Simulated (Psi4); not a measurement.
**Run report: BBr2F (charge +1), energy and gradient calculation**

System: BBr2F, charge +1, multiplicity 2.
Method: PBE0/cc-pVDZ, UKS (Psi4 1.11).

The run did not end well. The geometry is that of the parent species in another charge or spin state. The geometry comes from this level: PBE0-D4/def2-TZVP.

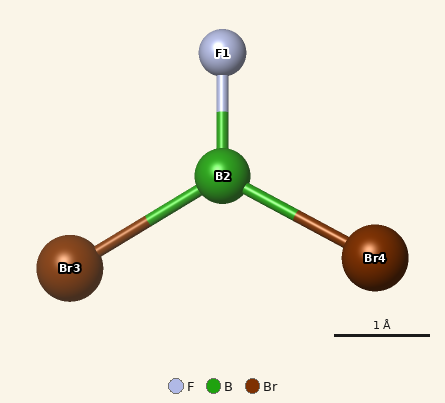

*The input geometry (ball-and-stick view, seen at a tilt; atoms are numbered from 1 in the order of the input).*

Bond lengths as drawn: B–Br 1.90 Å and B–F 1.31 Å.

## Input file (job.in)
```
memory 2200 MB

molecule molecule1 {
  1 2
  F      2.48791893     0.88053679     0.68855951
  B      0.23425045     0.08271331     0.06455304
  Br    -0.91281331    -3.07915754     1.32554839
  Br    -1.80935607     2.11590744    -2.07866094
  units bohr
  symmetry c1
  no_reorient
  no_com
}

set basis cc-pVDZ
set reference uks
set puream true
set e_convergence 1e-09
set d_convergence 1e-08
set scf_type pk
set dft_radial_points 99
set dft_spherical_points 590
set maxiter 100

gradient('pbe0')
print_variables()
```

Run on 1 thread of Intel Xeon @ 2.50GHz (Skylake/Cascade Lake), 32 GiB of memory available, shared host.

Command:
```bash
psi4 job.in job.out -n 1
```

## Output
```
Psi4 1.11 release

gradient() will perform analytic gradient computation.

   => Loading Basis Set <=

    Name: CC-PVDZ
    Role: ORBITAL
    Keyword: BASIS

         ---------------------------------------------------------
                                   SCF
                              UKS Reference
                        1 Threads,   2098 MiB Core
         ---------------------------------------------------------

  ==> Geometry <==

    Molecular point group: c1
    Full point group: C1

    Geometry (in Bohr), charge = 1, multiplicity = 2:

       Center              X                  Y                   Z               Mass
    ------------   -----------------  -----------------  -----------------  -----------------
         F            2.487918930000     0.880536790000     0.688559510000    18.998403162730
         B            0.234250450000     0.082713310000     0.064553040000    11.009305360000
         BR          -0.912813310000    -3.079157540000     1.325548390000    78.918337600000
         BR          -1.809356070000     2.115907440000    -2.078660940000    78.918337600000

  Running in c1 symmetry.

  Rotational constants: A =      0.12200  B =      0.03874  C =      0.02940 [cm^-1]
  Rotational constants: A =   3657.38376  B =   1161.39198  C =    881.48036 [MHz]
  Nuclear repulsion =  430.663016925350576

  Charge       = 1
  Multiplicity = 2
  Electrons    = 83
  Nalpha       = 42
  Nbeta        = 41

  ==> Algorithm <==

  SCF Algorithm Type is PK.
  DIIS enabled.
  MOM disabled.
  Fractional occupation disabled.
  Guess Type is SAD.
  Energy threshold   = 1.00e-09
  Density threshold  = 1.00e-08
  Integral threshold = 1.00e-12

  ==> Primary Basis <==

  Basis Set: CC-PVDZ
    Blend: CC-PVDZ
    Number of shells: 34
    Number of basis functions: 82
    Number of Cartesian functions: 88
    Spherical Harmonics?: true
    Max angular momentum: 2

  ==> DFT Potential <==

   => LibXC <=

    Version 7.1.2

   => Composite Functional: PBE0 <=

    PBE0 Hyb-GGA Exchange-Correlation Functional

    Deriv               =              1
    GGA                 =           TRUE
    Meta                =          FALSE

    Exchange Hybrid     =           TRUE
    MP2 Hybrid          =          FALSE

   => Exchange Functionals <=

    0.7500   Perdew, Burke & Ernzerhof

   => Exact (HF) Exchange <=

    0.2500               HF

   => Correlation Functionals <=

    1.0000   Perdew, Burke & Ernzerhof

   => LibXC Density Thresholds  <==

    XC_HYB_GGA_XC_PBEH:  1.00E-15

   => Molecular Quadrature <=

    Radial Scheme          =       TREUTLER
    Pruning Scheme         =           NONE
    Nuclear Scheme         =       TREUTLER

    Blocking Scheme        =         OCTREE
    BS radius alpha        =              1
    Pruning alpha          =              1
    Radial Points          =             99
    Spherical Points       =            590
    Total Points           =         216300
    Total Blocks           =           1649
    Max Points             =            256
    Max Functions          =             82
    Weights Tolerance      =       1.00E-15

  ==> Integral Setup <==

  Using in-core PK algorithm.
   Calculation information:
      Number of atoms:                   4
      Number of AO shells:              34
      Number of primitives:            224
      Number of atomic orbitals:        88
      Number of basis functions:        82

      Integral cutoff                 1.00e-12
      Number of threads:                 1

  Performing in-core PK
  Using 11583812 doubles for integral storage.
  We computed 167819 shell quartets total.
  Whereas there are 177310 unique shell quartets.

  ==> DiskJK: Disk-Based J/K Matrices <==

    J tasked:                  Yes
    K tasked:                  Yes
    wK tasked:                  No
    Memory [MiB]:             1142
    Schwarz Cutoff:          1E-12

  Cached 100.0% of DFT collocation blocks in 0.421 [GiB].

  Minimum eigenvalue in the overlap matrix is 9.7405229756E-03.
  Reciprocal condition number of the overlap matrix is 2.8432015339E-03.
    Using symmetric orthogonalization.

  ==> Pre-Iterations <==

  SCF Guess: Superposition of Atomic Densities via on-the-fly atomic UHF (no occupation information).

   -------------------------
    Irrep   Nso     Nmo
   -------------------------
     A         82      82
   -------------------------
    Total      82      82
   -------------------------

  ==> Iterations <==

                        Total Energy        Delta E     RMS |[F,P]|

   @UKS iter SAD: -5269.43439784220755   -5.26943e+03   0.00000e+00
   @UKS iter   1: -5271.80560816668367   -2.37121e+00   9.06381e-03 ADIIS/DIIS
   @UKS iter   2: -5271.84911469801136   -4.35065e-02   6.91926e-03 ADIIS/DIIS
   @UKS iter   3: -5271.94212567803879   -9.30110e-02   2.76789e-03 ADIIS/DIIS
   @UKS iter   4: -5271.96186570729515   -1.97400e-02   2.75517e-04 ADIIS/DIIS
   @UKS iter   5: -5271.96204583633153   -1.80129e-04   1.11372e-04 ADIIS/DIIS
   @UKS iter   6: -5271.96209404922774   -4.82129e-05   1.71949e-05 DIIS
   @UKS iter   7: -5271.96209592514970   -1.87592e-06   3.81792e-06 DIIS
   @UKS iter   8: -5271.96209611351151   -1.88362e-07   2.21866e-06 DIIS
   @UKS iter   9: -5271.96209614116469   -2.76532e-08   2.45721e-06 DIIS
   @UKS iter  10: -5271.96209617703607   -3.58714e-08   6.97163e-07 DIIS
   @UKS iter  11: -5271.96209618267585   -5.63978e-09   1.19953e-07 DIIS
   @UKS iter  12: -5271.96209618301145   -3.35604e-10   3.12950e-08 DIIS
   @UKS iter  13: -5271.96209618302873   -1.72804e-11   1.04359e-08 DIIS
   @UKS iter  14: -5271.96209618303601   -7.27596e-12   4.94880e-09 DIIS
  Energy and wave function converged.

  ==> Post-Iterations <==

   Electrons on quadrature grid:
      Nalpha   =   42.0000003124 ; deviation = 3.124e-07
      Nbeta    =   41.0000003272 ; deviation = 3.272e-07
      Ntotal   =   83.0000006397 ; deviation = 6.397e-07

   @Spin Contamination Metric:   4.252335021E-03
   @S^2 Expected:                7.500000000E-01
   @S^2 Observed:                7.542523350E-01
   @S   Expected:                5.000000000E-01
   @S   Observed:                5.000000000E-01

    Orbital Energies [Eh]
    ---------------------

    Alpha Occupied:

       1A   -483.584157     2A   -483.584155     3A    -62.986609
       4A    -62.986607     5A    -56.761223     6A    -56.761221
       7A    -56.759086     8A    -56.759084     9A    -56.757261
      10A    -56.757258    11A    -25.044123    12A     -9.092314
      13A     -9.092287    14A     -7.179956    15A     -6.901196
      16A     -6.901191    17A     -6.896088    18A     -6.896085
      19A     -6.888981    20A     -6.888979    21A     -2.983317
      22A     -2.983308    23A     -2.983207    24A     -2.983204
      25A     -2.977272    26A     -2.977270    27A     -2.973702
      28A     -2.973696    29A     -2.972748    30A     -2.972746
      31A     -1.502065    32A     -1.110409    33A     -1.084467
      34A     -0.817182    35A     -0.742506    36A     -0.733348
      37A     -0.720676    38A     -0.628684    39A     -0.615011
      40A     -0.601447    41A     -0.590050    42A     -0.576624

    Alpha Virtual:

      43A     -0.265790    44A     -0.208741    45A     -0.097834
      46A     -0.085001    47A      0.010147    48A      0.025640
      49A      0.086200    50A      0.147323    51A      0.175185
      52A      0.202036    53A      0.233600    54A      0.243939
      55A      0.253281    56A      0.279468    57A      0.280047
      58A      0.288963    59A      0.309506    60A      0.330287
      61A      0.338259    62A      0.408860    63A      0.423188
      64A      0.423612    65A      0.494863    66A      0.514253
      67A      0.646623    68A      0.695892    69A      0.755794
      70A      0.818800    71A      0.925444    72A      0.959555
      73A      0.965263    74A      1.089544    75A      1.229444
      76A      1.241855    77A      2.032349    78A      3.340209
      79A      3.350726    80A      3.496910    81A      3.591610
      82A      3.824582

    Beta Occupied:

       1A   -483.582621     2A   -483.582619     3A    -62.985689
       4A    -62.985686     5A    -56.758749     6A    -56.758747
       7A    -56.757323     8A    -56.757321     9A    -56.756582
      10A    -56.756579    11A    -25.043704    12A     -9.089782
      13A     -9.089758    14A     -7.180568    15A     -6.896769
      16A     -6.896766    17A     -6.892403    18A     -6.892401
      19A     -6.887795    20A     -6.887793    21A     -2.979869
      22A     -2.979859    23A     -2.979299    24A     -2.979261
      25A     -2.974871    26A     -2.974868    27A     -2.971664
      28A     -2.971659    29A     -2.970938    30A     -2.970930
      31A     -1.501229    32A     -1.089523    33A     -1.059811
      34A     -0.815132    35A     -0.737613    36A     -0.722746
      37A     -0.720531    38A     -0.621476    39A     -0.594344
      40A     -0.567509    41A     -0.560769

    Beta Virtual:

      42A     -0.484087    43A     -0.266057    44A     -0.201342
      45A     -0.092038    46A     -0.077329    47A      0.016511
      48A      0.028936    49A      0.085638    50A      0.152433
      51A      0.177543    52A      0.218495    53A      0.240427
      54A      0.263226    55A      0.274656    56A      0.295699
      57A      0.303923    58A      0.304554    59A      0.323392
      60A      0.346068    61A      0.349347    62A      0.421581
      63A      0.427935    64A      0.437722    65A      0.513183
      66A      0.519344    67A      0.653422    68A      0.697825
      69A      0.757016    70A      0.825383    71A      0.930934
      72A      0.963992    73A      0.970760    74A      1.089596
      75A      1.231776    76A      1.243042    77A      2.032815
      78A      3.341443    79A      3.351921    80A      3.496848
      81A      3.593045    82A      3.824971

    Final Occupation by Irrep:
              A
    DOCC [    41 ]
    SOCC [     1 ]
    NA   [    42 ]
    NB   [    41 ]

  @UKS Final Energy: -5271.96209618303601

   => Energetics <=

    Nuclear Repulsion Energy =            430.6630169253505755
    One-Electron Energy =               -8172.6572339569374890
    Two-Electron Energy =                2617.9607464679361328
    DFT Exchange-Correlation Energy =    -147.9286256193845190
    Empirical Dispersion Energy =           0.0000000000000000
    VV10 Nonlocal Energy =                  0.0000000000000000
    Total Energy =                      -5271.9620961830351007

  UHF NO Occupations:
  HONO-2 :   40  A 1.9997455
  HONO-1 :   41  A 1.9985579
  HONO-0 :   42  A 1.0000000
  LUNO+0 :   43  A 0.0014421
  LUNO+1 :   44  A 0.0002545
  LUNO+2 :   45  A 0.0002342
  LUNO+3 :   46  A 0.0001167

Computation Completed

Properties will be evaluated at   0.000000,   0.000000,   0.000000 [a0]

Properties computed using the SCF density matrix

 Multipole Moments:

 ------------------------------------------------------------------------------------
     Multipole            Electronic (a.u.)      Nuclear  (a.u.)        Total (a.u.)
 ------------------------------------------------------------------------------------

 L = 1.  Multiply by 2.5417464519 to convert [e a0] to [Debye]
 Dipole X            :         70.6020147          -71.7134057           -1.1113910
 Dipole Y            :         24.9820026          -25.3753558           -0.3933533
 Dipole Z            :         19.5315015          -19.8391385           -0.3076370
 Magnitude           :                                                    1.2184241

 ------------------------------------------------------------------------------------

	total time  =        118 seconds =       1.97 minutes

         ------------------------------------------------------------
                                   SCF GRAD
         ------------------------------------------------------------

  ==> Geometry <==

    Molecular point group: c1
    Full point group: C1

    Geometry (in Bohr), charge = 1, multiplicity = 2:

       Center              X                  Y                   Z               Mass
    ------------   -----------------  -----------------  -----------------  -----------------
         F            2.487918930000     0.880536790000     0.688559510000    18.998403162730
         B            0.234250450000     0.082713310000     0.064553040000    11.009305360000
         BR          -0.912813310000    -3.079157540000     1.325548390000    78.918337600000
         BR          -1.809356070000     2.115907440000    -2.078660940000    78.918337600000

  Nuclear repulsion =  430.663016925350576

  ==> Basis Set <==

  Basis Set: CC-PVDZ
    Blend: CC-PVDZ
    Number of shells: 34
    Number of basis functions: 82
    Number of Cartesian functions: 88
    Spherical Harmonics?: true
    Max angular momentum: 2

  ==> DirectJKGrad: Integral-Direct SCF Gradients <==

    Gradient:                    1
    J tasked:                  Yes
    K tasked:                  Yes
    wK tasked:                  No
    Integrals threads:           1
    Schwarz Cutoff:          1E-12
```

## Outcome

| quantity | value |
| --- | --- |
| outcome | stopped at the time limit |
| wall time | 4.8 min |
| peak memory | 0.94 GiB |

## Diagnosis

The run was cut off by its time limit, so the output is incomplete.
